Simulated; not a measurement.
# Mo/SiC/Mo, plane by plane

A film of SiC between Mo on both sides, with empty space beyond the electrodes. The atoms were relaxed with PBE.

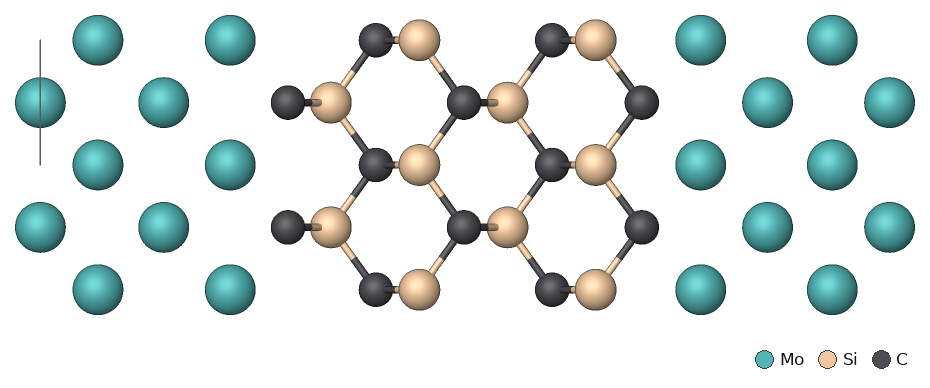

SiC has the zinc-blende structure here. Left to right the picture shows four planes of Mo, nine planes that each hold Si or C, and four planes of Mo. From its first to its last plane the SiC film measures 8.78 Å. Next to it the electrodes' nearest planes stand 1.43 Å away on the left and 1.46 Å on the right. To share one net in the plane, the materials are stretched (+) or compressed (−) along the interface: Mo by −1.7 %.

| plane | atoms | distance to the next (Å) |
| --- | --- | --- |
| 1 | 1 Mo | 1.43 |
| 2 | 1 Mo | 1.63 |
| 3 | 1 Mo | 1.65 |
| 4 | 1 Mo | 1.43 |
| 5 | 1 C | 1.06 |
| 6 | 1 Si | 1.12 |
| 7 | 1 C | 1.08 |
| 8 | 1 Si | 1.11 |
| 9 | 1 C | 1.08 |
| 10 | 1 Si | 1.11 |
| 11 | 1 C | 1.08 |
| 12 | 1 Si | 1.15 |
| 13 | 1 C | 1.46 |
| 14 | 1 Mo | 1.66 |
| 15 | 1 Mo | 1.61 |
| 16 | 1 Mo | 1.42 |
| 17 | 1 Mo |  |

Cost of the run (relaxation of atoms, PBE, Si4Mo8C5, 17 atoms, k-mesh 8×8×1, cutoff 420 eV): 86 s of wall time on 4 threads of Arm Neoverse V2, shared host.
